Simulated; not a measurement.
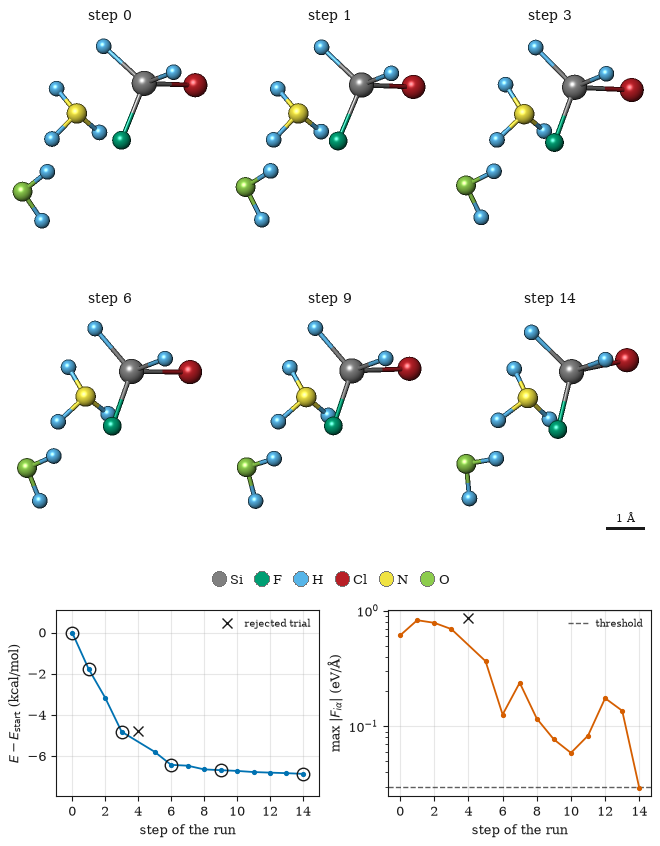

Frames of a relaxation of SiNH₇OClF, marked on the history of the run. The picture is a ball-and-stick view, seen from a free direction.

The run was meant to prepare an end point of a later path (reaction) calculation, from a guessed geometry; whether the relaxed structure still is that end point isn't judged here.

Theory: RKS PBE-D4/def2-SVP. Set-up: no spin polarisation; force threshold 0.03 eV/Å; at most 50 steps.

Question: Describe the path.

Answer: The energy falls by 6.86 kcal/mol in 13 accepted moves (14 points after the start). The largest force component goes from 0.61 to 0.029 eV/Å. The line search rejected the trial step at point 4 of the run, counted from 0. An H atom moves most after the best rigid fit: 0.62 Å. By element the largest moves are H 0.62 Å, Si 0.53 Å, N 0.49 Å, Cl 0.45 Å, O 0.32 Å, F 0.21 Å. Near-neighbour distances that change, for instance: N–Si 3.112 → 2.132 Å, Cl–Si 2.075 → 2.140 Å, F–Si 1.666 → 1.697 Å, H–N 1.027 → 1.051 Å. Among the angles between lasting bonds that change: F–Si–Cl 110.1° → 121.6°, H–Si–Cl 106.2° → 95.2°, F–Si–H 103.9° → 93.6°. From step 0 to 1: the O atom moves most (0.19 Å), energy −1.77 kcal/mol. From step 1 to 3: an H atom moves most (0.39 Å), energy −3.04 kcal/mol. From step 3 to 6: an H atom moves most (0.18 Å), energy −1.61 kcal/mol. From step 6 to 9: an H atom moves most (0.12 Å), energy −0.26 kcal/mol. From step 9 to 14: the Cl atom moves most (0.23 Å), energy −0.18 kcal/mol.

Cost: the PBE-D4/def2-SVP relaxation behind this (12 atoms in its input) needed 28 s of wall time on 2 threads of Intel Xeon Platinum 8488C (Sapphire Rapids), with a peak memory of 0.21 GiB. Command: `dft run input.yaml --threads 2 --pin off --max-ram 3072MiB --backend cpu --events-out ev --progress --plain --runs-dir out`. The host was shared, so the time is rough. The program was a development build.
